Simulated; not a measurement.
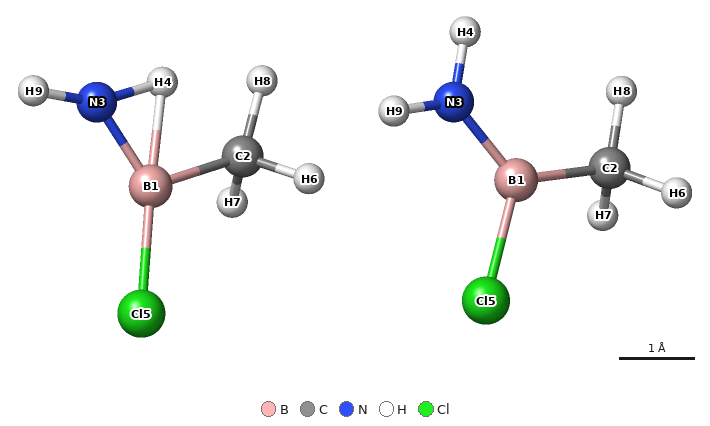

Two geometries of CH$_{5}$BClN (started from a transition state, displaced along its imaginary mode), drawn at one scale. One is the start of a relaxation, the other its converged end. The picture is a ball-and-stick view, seen at a tilt.

The calculation used RKS PBE0-D4/def2-TZVP. Set-up: force threshold 0.005 eV/Å; at most 200 steps.

**Which geometry has the lower energy?**

The right one is the relaxed one. Over 9 geometry steps the energy falls by 60.4 kcal/mol. The largest force component goes from 3.6 to 0.0024 eV/Å. The largest move after the best rigid fit is that of H4, 1.03 Å. Largest moves by element: H 1.03 Å, C 0.24 Å, Cl 0.23 Å, B 0.20 Å, N 0.03 Å. Near-neighbour distances that change, for instance: C2–H4 1.568 → 2.835 Å, B1–H4 1.462 → 2.105 Å, N3–H4 1.139 → 1.005 Å, B1–C2 1.613 → 1.563 Å. Bond angles that change, for instance: B1–N3–H4 70.8° → 122.3°, H4–N3–H9 157.6° → 114.7°, N3–B1–Cl5 135.1° → 117.0°.

The PBE0-D4/def2-TZVP run behind this (9 atoms in its input) needed 20 s of wall time on 4 threads of Arm Neoverse V1. Launch command: `dft run in.yaml --threads 4 --pin off --events-out ev --progress --plain --max-ram 9574MiB`. The host was shared, and the program was a development build.
